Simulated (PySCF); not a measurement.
Si: atomic calculation

System: Si, configuration 1s2 2s2 2p6 3s1 3p3, multiplicity 3.
Method: unrestricted TPSSh, aug-cc-pCVTZ-DK plus 1 even-tempered diffuse shell per l, spin-free X2C-1e, Gaussian nucleus (PySCF).

## Results in brief

- outcome: converged
- total energy: −289.728457 hartree
- ⟨S²⟩: 3.000
- SCF iterations: 6
- hardware: 1 CPU thread, shared host
- CPU time: 3.1 s (integrals apart)

## Remarks

The driver held the occupations shell by shell, and empty s levels lie below the filled 3p. This is not the ground configuration of the species. ⟨S²⟩ is 3.00 where a pure state of this multiplicity has 2.00, so the determinant is spin-contaminated.

## Input
```python
from pyscf import gto, scf, dft, mp, cc
import basis_set_exchange as bse
mol = gto.M(atom="Si 0 0 0", charge=0, spin=2, symmetry="D2h",
            basis=gto.basis.parse(bse.get_basis("aug-cc-pCVTZ-DK", elements=["Si"], fmt="nwchem", header=False, augment_diffuse=1)),
            nucmod="G")
mf = dft.UKS(mol, xc="TPSSH").sfx2c1e()
mf.irrep_nelec = {'Ag': (2, 3), 'B1u': (2, 1), 'B2u': (2, 1), 'B3u': (2, 1)}
mf.kernel()
```

The script is an equivalent of what the driver set up; the driver started from orbitals of its own, so the log can be shorter than this script's would be, and it computed the properties (radii, ⟨L²⟩, response) afterwards. It held the occupations shell by shell, which the script's counts by irreducible representation don't always enforce.

Launched within a batch (the task file carries these settings):
```bash
OMP_NUM_THREADS=1 python <driver script> TASK.json OUT
```

## The program's output (extracts)
```
damping factor = 0
level_shift factor = 0
DIIS = <class 'pyscf.scf.diis.CDIIS'>
diis_start_cycle = 1
diis_space = 10
diis_damp = 0
SCF conv_tol = 1e-09
SCF conv_tol_grad = None
number electrons alpha = 8  beta = 6
XC functionals = TPSSH
    V. N. Staroverov, G. E. Scuseria, J. Tao, and J. P. Perdew.,  J. Chem. Phys. 119, 12129 (2003)
cycle= 1 E= -289.728266336153  delta_E= -0.00706  |g|= 0.0156  |ddm|= 0.516
cycle= 2 E= -289.728428448389  delta_E= -0.000162  |g|= 0.00865  |ddm|= 0.0815
cycle= 3 E= -289.728456322646  delta_E= -2.79e-05  |g|= 0.00153  |ddm|= 0.0247
cycle= 4 E= -289.728456634351  delta_E= -3.12e-07  |g|= 0.000253  |ddm|= 0.00393
cycle= 5 E= -289.728456675263  delta_E= -4.09e-08  |g|= 1.56e-05  |ddm|= 0.000623
cycle= 6 E= -289.728456675398  delta_E= -1.35e-10  |g|= 3.48e-07  |ddm|= 7.27e-05
converged SCF energy = -289.728456675398  <S^2> = 3.0000025  2S+1 = 3.6055527
```

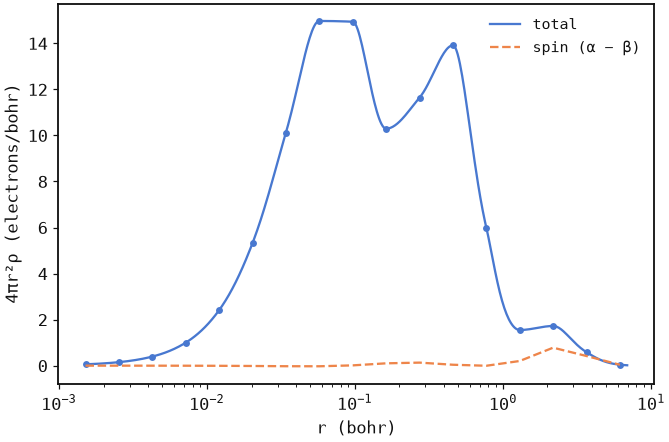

Fig. 1: Spherically averaged radial density 4πr²ρ of the mean field and its spin part; markers are the stored points, which are sparse, and the line is a monotone interpolation between them. The largest stored value is 15.0 electrons/bohr at r = 0.057 bohr. Root-mean-square radii of the shells: 1s 0.129, 2p 0.602, 2s 0.618, 3s 2.32, 3p 2.92 bohr.
